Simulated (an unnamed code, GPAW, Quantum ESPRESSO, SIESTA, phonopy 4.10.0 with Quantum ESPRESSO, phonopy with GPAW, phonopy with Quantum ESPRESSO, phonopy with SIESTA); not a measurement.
## LiY (Pm-3m): bases and programs for finite displacements

Wanted: supercells of LiY (Pm-3m) of one size, with several sources of forces.

Method: DFT LDA, scalar-relativistic, plane waves, JTH PAW pseudopotentials (first level), in Quantum ESPRESSO 7.5.

The structure was built from a prototype and need not be the compound's stable phase.

### 1. Starting point

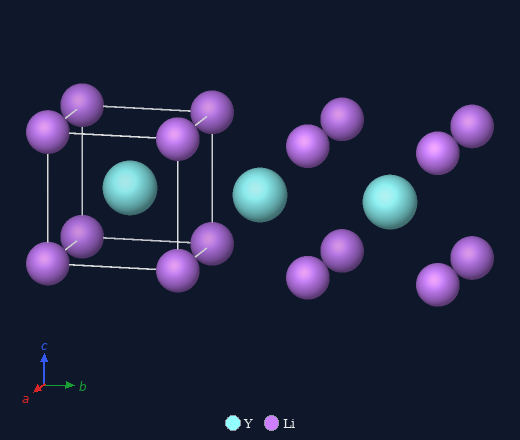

Start, viewed slightly off an axis; yttrium teal, lithium purple. 1×3×1 cells are drawn. Some periodic images of atoms are drawn too.

### 2. A first look

A cheap run with smearing and empty bands tells whether the crystal has a gap, which sets the smearing width and the k meshes later on.

This step: DFT LDA, scalar-relativistic, plane waves, PAW; PAW set soft_1 (unnamed code).

The input, input.yaml:

```yaml
crystal:
  lattice:
    - [3.5208, 0.0, 0.0]
    - [0.0, 3.5208, 0.0]
    - [0.0, 0.0, 3.5208]
  atoms:
    - { symbol: "Y", position: [0.5, 0.5, 0.5] }
    - { symbol: Li, position: [0.0, 0.0, 0.0] }
kpoints:
  mp_grid: { grid: [6, 6, 6] }
hamiltonian:
  xc: lda
  pseudopotentials: { kind: paw, paw: { folder: soft_1 }, xc_functional: pbe }
scf:
  occupations: { method: gaussian, width: 0.1 }
output:
  forces: true
  stress: true
  eigenvalues: true
```

On the command line:

```bash
$ dft run input.yaml --threads 4 --pin off --max-ram 9216MiB --backend cpu --events-out ev --progress --plain --runs-dir out
```

Numbers of over 12 decimals in the logs are rounded to 6 here.

The log of the run:

```text
Engine: dft, aarch64-unknown-linux-gnu
Pseudopotentials: kind: paw
Pseudopotential: Y, paw, valence charge 11, recommended cutoff 420 eV (normal), soft_1/Y.paw
Pseudopotential: Li, paw, valence charge 3, recommended cutoff 420 eV (normal), soft_1/Li.paw
Functional definition: SPW92
  exchange = slater_x
  correlation = pw_c
Crystal: 2 atoms, lattice volume = 43.644 Å³
Basis set: ecut = 420 eV, 847 PW (Γ)
Bands: 11, of which v1, the nominal top of the filled ones, is band 7 counted from 1 (6 counted from 0)
Symmetry: 48 space group operations
Space group: Pm-3m (ITA 221), of the structure as read, at distance tolerance 3.5e-5 Å
k-points: 20 of 216
Non-local potential: Y, projectors of the file, l = 0: 3, l = 1: 2, l = 2: 2, l = 3: 1
Non-local potential: Li, projectors of the file, l = 0: 3, l = 1: 2, l = 2: 1
PAW form: soft (Blöchl's): semilocal exchange-correlation on the pseudo side does not see the compensation charge
[...]
E_ewald      = -862.507285
  E_core_change = 0.329585  (= ΣΔE_core)
  E_smearing   = -0.012775  (= −TS)
  E_closure    = -0.000000  (closes the sum)
  Σ components = -3946.866554   (vs F -3946.866554, Δ=0.00e0)
--- Forces (eV/Å), atoms counted from 1 ---
  atom   1  Y      0.00000000    -0.00000000     0.00000000
  atom   2  Li    -0.00000000    -0.00000000     0.00000000
  max |Σ_I F_I| component: 4.60e-29 eV/Å
--- Stress (GPa, compression-positive) ---
        3.529194      -0.000000       0.000000
       -0.000000       3.529194       0.000000
        0.000000       0.000000       3.529194
  P = ⅓ Tr σ = 3.5292 GPa (35.292 kbar)
--- Band table (eV; the first three rows and the last of 20) ---
  k-point 0: bands = [... 3 lower, -14.7009, -14.7009, 3.2363, 7.4410, 7.4410, 12.0788, 12.0788, 12.0788]
  k-point 1: bands = [... 3 lower, -14.6922, -14.6922, 3.6034, 7.5635, 7.5941, 11.0402, 11.0402, 12.1394]
  k-point 2: bands = [... 3 lower, -14.6748, -14.6748, 4.4469, 7.5100, 7.9415, 9.9932, 9.9932, 12.2656]
  k-point 19: bands = [... 3 lower, -14.9794, -14.9794, 6.5011, 6.5011, 6.5011, 13.0832, 13.0832, 13.0832]
[key lines of the parts left out:]
SCF converged after 6 iterations
Free energy (F): -3946.866554 eV
Fermi energy:    7.639321 eV
```

Run time: 0.29 s. Hardware: 4 threads of Arm Neoverse V2, shared host; peak memory 0.27 GiB; 0.67 s of CPU time.

Worked out from the results:

* pressure: 3.529 GPa
* volume per atom: 21.82 Å³
* gap on the k-mesh: 0 eV

No gap opens on this mesh, so smearing is kept; the start stands at 3.5 GPa.

### 3. The level's own cell, Quantum ESPRESSO LDA

A level has its own equilibrium cell, which is sought here; levels that aren't relaxed below take the first one's cell. Plane waves with JTH PAW potentials: the basis doesn't move with the atoms and converges with the cutoff.

This step: DFT LDA, scalar-relativistic, plane waves, JTH PAW pseudopotentials (Quantum ESPRESSO 7.5).

The input, relax.py:

```python
import os
import numpy as np
from ase.io import read, write
from ase.calculators.espresso import Espresso, EspressoProfile
from ase.constraints import FixSymmetry
from ase.optimize import BFGS
from ase.filters import FrechetCellFilter

def calculator(label):
    return Espresso(profile=EspressoProfile(command='mpirun -n 4 pw.x -nk 4', pseudo_dir=os.path.abspath('pseudo')), directory=label,
                    pseudopotentials={'Y': 'Y.upf', 'Li': 'Li.upf'}, kpts=(12, 12, 12),
                    input_data=dict(ecutwfc=68.0, ecutrho=340.0, occupations='smearing', smearing='fd', degauss=0.00735, conv_thr=1e-10,
                                    mixing_beta=0.7, electron_maxstep=200, tprnfor=True, tstress=True))

atoms = read('POSCAR')
atoms.set_constraint(FixSymmetry(atoms, symprec=1e-3))
atoms.calc = calculator('relax')
opt = BFGS(FrechetCellFilter(atoms), trajectory='relax.traj')
if not opt.run(fmax=0.002, steps=80):
    raise RuntimeError('relaxation not converged')
print('cell', atoms.cell.cellpar().round(4), 'volume per atom', round(atoms.get_volume() / len(atoms), 4))
```

The input, POSCAR:

```
Y  Li
 1.0000000000000000
     3.5207999999999999    0.0000000000000000    0.0000000000000000
     0.0000000000000000    3.5207999999999999    0.0000000000000000
     0.0000000000000000    0.0000000000000000    3.5207999999999999
 Y   Li 
   1   1
Direct
  0.5000000000000000  0.5000000000000000  0.5000000000000000
  0.0000000000000000  0.0000000000000000  0.0000000000000000
```

On the command line:

```bash
$ python relax.py
```

The log of the run:

```text
[clock times left out]
Step          Energy          fmax
BFGS:    0    -3941.644629        0.480023
BFGS:    1    -3941.653944        0.422151
BFGS:    2    -3941.686846        0.018591
BFGS:    3    -3941.686925        0.000854
cell [ 3.6265  3.6265  3.6265 90.     90.     90.    ] volume per atom 23.8479
```

The steps of the relaxation:

| step | energy less that of the first step (eV) | volume (Å³) |
| --- | --- | --- |
| 1 | 0.0000 | 43.64 |
| 2 | -0.0093 | 44.10 |
| 3 | -0.0422 | 47.53 |
| 4 | -0.0423 | 47.70 |

| conventional cell, symmetrised | before | after | change |
| --- | --- | --- | --- |
| a (Å) | 3.521 | 3.627 | +3.0 % |
| b (Å) | 3.521 | 3.627 | +3.0 % |
| c (Å) | 3.521 | 3.627 | +3.0 % |
| volume (Å³/atom) | 21.82 | 23.85 | +9.3 % |

The relaxed structure:

```cif
data_structure
_symmetry_space_group_name_H-M 'P 1'
_symmetry_Int_Tables_number 1
_cell_length_a 3.6265
_cell_length_b 3.6265
_cell_length_c 3.6265
_cell_angle_alpha 90.000
_cell_angle_beta 90.000
_cell_angle_gamma 90.000
_cell_volume 47.70
loop_
_atom_site_label
_atom_site_type_symbol
_atom_site_fract_x
_atom_site_fract_y
_atom_site_fract_z
_atom_site_occupancy
Y1 Y 0.50000 0.50000 0.50000 1
Li2 Li 0.00000 0.00000 0.00000 1
```

Numbers from this step:

```
volume per atom : 23.85 Å³
```

The cutoff is raised for this step, since the stress converges more slowly than the forces and a low one would shrink the cell.

### 4. Forces on displaced supercells, Quantum ESPRESSO LDA (own cell)

Moving one atom of a 2×2×2 supercell by 0.03 Å and reading all forces gives a row of force constants; symmetry keeps the number of cells small.

The input, forces.py:

```python
import os
import numpy as np
from ase.io import read, write
from ase.calculators.espresso import Espresso, EspressoProfile
from glob import glob

def calculator(label):
    return Espresso(profile=EspressoProfile(command='mpirun -n 4 pw.x -nk 4', pseudo_dir=os.path.abspath('pseudo')), directory=label,
                    pseudopotentials={'Y': 'Y.upf', 'Li': 'Li.upf'}, kpts=(5, 5, 5),
                    input_data=dict(ecutwfc=50.0, ecutrho=250.0, occupations='smearing', smearing='fd', degauss=0.00735, conv_thr=1e-10,
                                    mixing_beta=0.7, electron_maxstep=200, tprnfor=True, tstress=False))

forces = []
for name in sorted(glob('POSCAR-*')):
    atoms = read(name, format='vasp')
    atoms.calc = calculator(name.replace('POSCAR', 'disp'))
    forces.append(atoms.get_forces())
    print(name, 'energy', round(atoms.get_potential_energy(), 6), 'eV  largest force', round(float(abs(forces[-1]).max()), 5), 'eV/A', flush=True)
np.save('forces.npy', np.array(forces))
```

The input, POSCAR:

```
Y  Li
 1.0000000000000000
     3.6265450999999986    0.0000000000000000    0.0000000000000000
     0.0000000000000000    3.6265450999999986    0.0000000000000000
     0.0000000000000000    0.0000000000000000    3.6265450999999986
 Y   Li 
   1   1
Direct
  0.5000000000000000  0.5000000000000000  0.5000000000000000
  0.0000000000000000  0.0000000000000000  0.0000000000000000
```

The input, displace.py:

```python
import phonopy
from phonopy.interface.calculator import read_crystal_structure, write_supercells_with_displacements

cell, info = read_crystal_structure('POSCAR', interface_mode='vasp')
ph = phonopy.Phonopy(cell, supercell_matrix=[2, 2, 2], primitive_matrix='P')
ph.generate_displacements(distance=0.03)
write_supercells_with_displacements('vasp', ph.supercell, ph.supercells_with_displacements)
ph.save('phonopy_disp.yaml')
print(len(ph.supercells_with_displacements), 'displaced supercells of', len(ph.supercell), 'atoms')
```

On the command line:

```bash
$ python displace.py
$ python forces.py
```

The log of the run:

```text
POSCAR-001 energy -31533.450013 eV  largest force 0.08941 eV/A
POSCAR-002 energy -31533.450307 eV  largest force 0.06979 eV/A
```

The largest force components lie between 0.070 and 0.089 eV/Å. The forces are taken at 50 Ry, well under the cutoff of the relaxation, so they carry a larger basis error.

### 5. Force constants by phonopy, Quantum ESPRESSO LDA (own cell)

Forces over shifts give the constants, symmetry fills in the rest, and the drift of the forces is removed so that the acoustic modes vanish at Γ. Only wavevectors that fit the supercell are exact.

The input, phonons.py:

```python
import numpy as np
import phonopy

ph = phonopy.load('phonopy_disp.yaml', produce_fc=False, is_nac=False)
f = np.load('forces.npy')
ph.forces = f - f.mean(axis=1, keepdims=True)
ph.produce_force_constants()
ph.symmetrize_force_constants()
ph.run_mesh([2, 2, 2], is_gamma_center=True)
for q, w, x in zip(ph.mesh.qpoints, ph.mesh.weights, ph.mesh.frequencies):
    print('q', np.round(q, 4), 'weight', w, 'THz', np.round(x, 3))
ph.run_mesh([15, 15, 15], is_gamma_center=True)
ph.run_thermal_properties(temperatures=[100, 300], cutoff_frequency=0.05)
for t, F, S, C in zip(*ph.thermal_properties.thermal_properties):
    print(f'T {t:.0f} K  F {F:.3f} kJ/mol  S {S:.3f} J/K/mol  Cv {C:.3f} J/K/mol')
```

On the command line:

```bash
$ python phonons.py
```

The log of the run:

```text
q [0. 0. 0.] weight 1 THz [-0.    -0.     0.    10.072 10.072 10.072]
q [-0.5  0.   0. ] weight 3 THz [2.56  2.56  2.722 8.428 9.765 9.765]
q [-0.5 -0.5  0. ] weight 3 THz [ 1.973  2.156  2.156  8.189  8.189 10.445]
q [-0.5 -0.5 -0.5] weight 1 THz [4.078 4.078 4.078 8.009 8.009 8.009]
T 100 K  F 5.895 kJ/mol  S 24.998 J/K/mol  Cv 28.373 J/K/mol
T 300 K  F -3.754 kJ/mol  S 67.029 J/K/mol  Cv 45.537 J/K/mol
```

Worked out from the results:

```yaml
share_of_modes_beyond_3i_cm_minus1_on_the_dense_interpolated_mesh: 0
mean_frequency: 193.1 cm⁻¹
debye_temperature_second_moment: 416 K
logarithmic_mean_frequency: 154.8 cm⁻¹
lowest_frequency_on_the_path: 0 cm⁻¹
highest_optical_zone_centre_mode_no_lo_to_term: 335.9 cm⁻¹
lowest_optical_zone_centre_mode: 335.9 cm⁻¹
lowest_mode_on_the_q_mesh_acoustic_ones_at_the_zone_centre_apart: 65.8 cm⁻¹
zero_point_energy_per_atom: 35.9 meV
heat_capacity_at_300_k: 22.77 J/(mol atoms K)
vibrational_entropy_at_300_k: 33.53 J/(mol atoms K)
```

No LO-TO term; unit eigenvectors of the mass-weighted matrix. Modes at Γ, with each element's share of the kinetic energy:

| mode | frequency (cm⁻¹) | symmetry | Y % | Li % |
| --- | --- | --- | --- | --- |
| 1 | 0.0 | T1u | 93 | 7 |
| 2 | 0.0 | T1u | 93 | 7 |
| 3 | 0.0 | T1u | 93 | 7 |
| 4 | 335.9 | T1u | 7 | 93 |
| 5 | 335.9 | T1u | 7 | 93 |
| 6 | 335.9 | T1u | 7 | 93 |

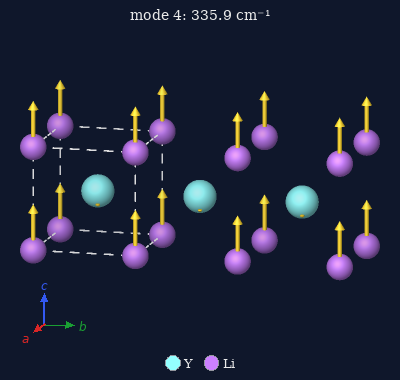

Displacement patterns of mode 4 at Γ; arrows are exaggerated. 1×3×1 cells are drawn. Some periodic images of atoms are drawn too.

Frequencies (cm⁻¹) at each irreducible wavevector; negative means imaginary. Frequencies by wavevector:

| q (fractions) | star | mode 1 | mode 2 | mode 3 | mode 4 | mode 5 | mode 6 |
| --- | --- | --- | --- | --- | --- | --- | --- |
| 0 0 0 | 1 | 0 | 0 | 0 | 335.9 | 335.9 | 335.9 |
| -0.5 0 0 | 3 | 85.39 | 85.39 | 90.8 | 281.1 | 325.7 | 325.7 |
| -0.5 -0.5 0 | 3 | 65.8 | 71.91 | 71.91 | 273.2 | 273.2 | 348.4 |
| -0.5 -0.5 -0.5 | 1 | 136 | 136 | 136 | 267.2 | 267.2 | 267.2 |

Phonopy, no LO-TO term. Phonon branches along the path, in cm⁻¹:

| point | branch 1 | branch 2 | branch 3 | branch 4 | branch 5 | branch 6 |
| --- | --- | --- | --- | --- | --- | --- |
| Γ | 0 | 0 | 0 | 336 | 336 | 336 |
| X | 85 | 85 | 91 | 281 | 326 | 326 |
| M | 66 | 72 | 72 | 273 | 273 | 348 |
| Γ | 0 | 0 | 0 | 336 | 336 | 336 |
| R | 136 | 136 | 136 | 267 | 267 | 267 |
| X | 85 | 85 | 91 | 281 | 326 | 326 |
| jump to R | 136 | 136 | 136 | 267 | 267 | 267 |
| M | 66 | 72 | 72 | 273 | 273 | 348 |

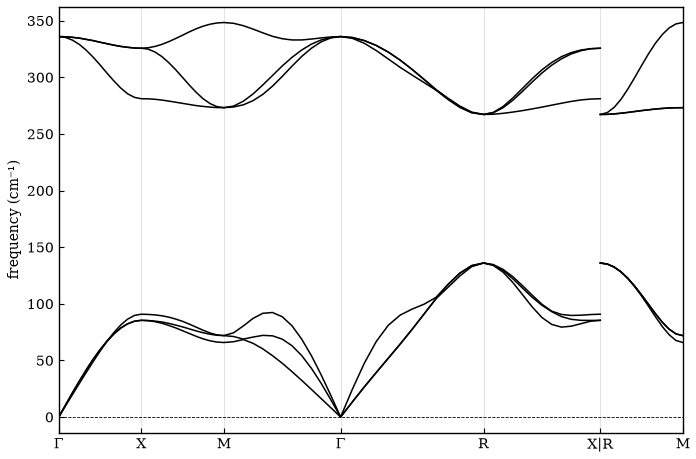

Phonon branches along the path.

The phonon density of states has structure finer than the step of the table below, so its rows give means over 25 cm⁻¹, whole bins alone (the curve runs from -10 to 368 cm⁻¹). Peaks (cm⁻¹: height): Li 277.9: 0.0629, 287.4: 0.0461, 301.7: 0.0397, 330.3: 0.0592; Y 89.9: 0.0780.

Phonopy on the run's constants, 15x15x15 mesh, Gaussian sigma 2.7 cm-1. The phonon density of states by wavenumber; means over each step; values in 1/cm⁻¹/cell:

| wavenumber (cm⁻¹) | Li | Y |
| --- | --- | --- |
| 25 | 2.0e-4 | 0.00276 |
| 50 | 7.2e-4 | 0.0128 |
| 75 | 0.00141 | 0.0564 |
| 100 | 5.5e-4 | 0.0384 |
| 125 | 8.3e-5 | 0.00650 |
| 150 | 0 | 4.2e-5 |
| 175 | 0 | 0 |
| 200 | 0 | 0 |
| 225 | 0 | 0 |
| 250 | 3.3e-5 | 4.8e-7 |
| 275 | 0.0348 | 0.00106 |
| 300 | 0.0325 | 8.0e-4 |
| 325 | 0.0450 | 0.00107 |
| 350 | 0.00462 | 2.6e-5 |

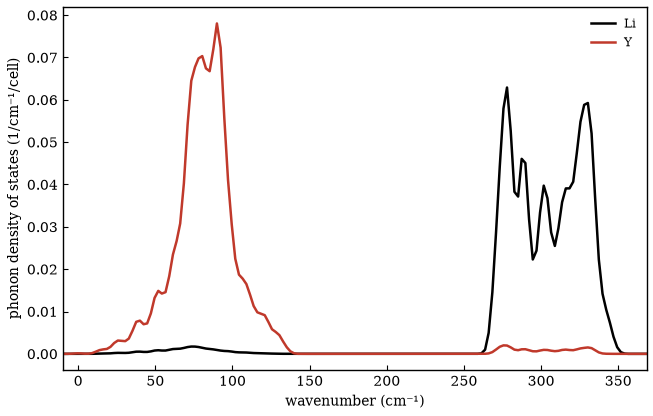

Phonon density of states against wavenumber.

Harmonic thermodynamic functions per atom, summed by phonopy over a mesh off the zone centre; melting is ignored. Thermodynamic functions:

| T (K) | F_vib (meV/atom) | S (J/mol-atom/K) | C_V (J/mol-atom/K) |
| --- | --- | --- | --- |
| 0 | 35.9 | 0 | 0 |
| 50 | 35.09 | 4.873 | 8.192 |
| 100 | 30.54 | 12.51 | 14.19 |
| 200 | 10.92 | 24.7 | 20.59 |
| 300 | -19.49 | 33.53 | 22.77 |
| 400 | -57.86 | 40.22 | 23.67 |
| 500 | -102.4 | 45.56 | 24.11 |
| 600 | -152 | 49.98 | 24.36 |
| 700 | -205.8 | 53.74 | 24.51 |
| 800 | -263.2 | 57.02 | 24.61 |
| 900 | -323.8 | 59.93 | 24.68 |
| 1000 | -387.3 | 62.53 | 24.73 |

The lowest mode on the 2×2×2 mesh, acoustic ones at Γ apart, lies at 66 cm⁻¹.

### 6. The level's own cell, GPAW LDA

A level has its own equilibrium cell, which is sought here; levels that aren't relaxed below take the first one's cell. Plane waves don't move with the atoms and converge with the cutoff; the PAW setups add fixed atomic parts.

This step: DFT LDA, scalar-relativistic, plane waves, GPAW PAW setups (GPAW 26.7.0).

The input, relax.py:

```python
import os
import numpy as np
from ase.io import read, write
from gpaw import GPAW, PW, FermiDirac
from ase.constraints import FixSymmetry
from ase.optimize import BFGS
from ase.filters import FrechetCellFilter

def calculator(label):
    return GPAW(mode=PW(850), xc='LDA', kpts={'size': (12, 12, 12), 'gamma': True}, occupations=FermiDirac(0.1),
                convergence={'forces': 1e-4, 'density': 1e-7}, maxiter=200, txt=label + '.txt')

atoms = read('POSCAR')
atoms.set_constraint(FixSymmetry(atoms, symprec=1e-3))
atoms.calc = calculator('relax')
opt = BFGS(FrechetCellFilter(atoms), trajectory='relax.traj')
if not opt.run(fmax=0.002, steps=80):
    raise RuntimeError('relaxation not converged')
print('cell', atoms.cell.cellpar().round(4), 'volume per atom', round(atoms.get_volume() / len(atoms), 4))
```

POSCAR is that of step 4.

On the command line:

```bash
$ mpirun -n 4 gpaw python relax.py
```

The log of the run:

```text
[clock times left out]
Step          Energy          fmax
BFGS:    0       -6.999886        0.018127
BFGS:    1       -6.999899        0.016120
BFGS:    2       -6.999950        0.000032
cell [ 3.6308  3.6308  3.6308 90.     90.     90.    ] volume per atom 23.9317
cell [ 3.6308  3.6308  3.6308 90.     90.     90.    ] volume per atom 23.9317
cell [ 3.6308  3.6308  3.6308 90.     90.     90.    ] volume per atom 23.9317
cell [ 3.6308  3.6308  3.6308 90.     90.     90.    ] volume per atom 23.9317
```

Step by step:

| step | energy less that of the first step (eV) | volume (Å³) |
| --- | --- | --- |
| 1 | 0.0000 | 47.70 |
| 2 | 0.0000 | 47.71 |
| 3 | -0.0001 | 47.86 |

| conventional cell, symmetrised | before | after | change |
| --- | --- | --- | --- |
| a (Å) | 3.627 | 3.631 | +0.1 % |
| b (Å) | 3.627 | 3.631 | +0.1 % |
| c (Å) | 3.627 | 3.631 | +0.1 % |
| volume (Å³/atom) | 23.85 | 23.93 | +0.4 % |

The relaxed structure:

```
CELL_PARAMETERS angstrom
3.63079 0.00000 0.00000
0.00000 3.63079 0.00000
0.00000 0.00000 3.63079
ATOMIC_POSITIONS crystal
Y 0.50000 0.50000 0.50000
Li 0.00000 0.00000 0.00000
```

Worked out from the results:

```yaml
volume_per_atom: 23.93 Å³
```

Its volume is 0.4 % above that of the first level. The cutoff is raised for this step, since the stress converges more slowly than the forces and a low one would shrink the cell.

### 7. Displaced cells, GPAW LDA (own cell)

The input, forces.py:

```python
import os
import numpy as np
from ase.io import read, write
from gpaw import GPAW, PW, FermiDirac
from glob import glob
from ase.parallel import parprint, world

def calculator(label):
    return GPAW(mode=PW(650), xc='LDA', kpts={'size': (5, 5, 5), 'gamma': True}, occupations=FermiDirac(0.1),
                convergence={'forces': 1e-4, 'density': 1e-7}, maxiter=200, txt=label + '.txt')

forces = []
for name in sorted(glob('POSCAR-*')):
    atoms = read(name, format='vasp')
    atoms.calc = calculator(name.replace('POSCAR', 'disp'))
    forces.append(atoms.get_forces())
    parprint(name, 'energy', round(atoms.get_potential_energy(), 6), 'eV  largest force', round(float(abs(forces[-1]).max()), 5), 'eV/A', flush=True)
if world.rank == 0:
    np.save('forces.npy', np.array(forces))
```

The input, POSCAR:

```
Y  Li
 1.0000000000000000
     3.6307902000000007    0.0000000000000000    0.0000000000000000
     0.0000000000000000    3.6307902000000007    0.0000000000000000
     0.0000000000000000    0.0000000000000000    3.6307902000000007
 Y   Li 
   1   1
Direct
  0.5000000000000000  0.5000000000000000  0.5000000000000000
  0.0000000000000000  0.0000000000000000  0.0000000000000000
```

displace.py is that of step 4.

On the command line:

```bash
$ python displace.py
$ mpirun -n 4 gpaw python forces.py
```

The log of the run:

```text
POSCAR-001 energy -55.654812 eV  largest force 0.08929 eV/A
POSCAR-002 energy -55.655079 eV  largest force 0.06997 eV/A
```

Numbers from this step:

| Item | Value |
| --- | --- |
| net force left over, by displaced cell | 0, 0 eV/Å |

The largest force components lie between 0.070 and 0.089 eV/Å. The forces are taken at 650 eV, well under the cutoff of the relaxation, so they carry a larger basis error.

(Part 1 of 3 ends here.)

[Host names and launcher messages were left out of these logs when they were recorded.]

[Logs are printed without paths, hosts, clocks, repeated set-up lines and the standing remarks that a program may print on its own settings, such as how far it seeks lower states.]

[Hosts, paths, dates, database ids (printed as entryN), source tags and the programs' standing remarks are cut or masked in the printed files.]
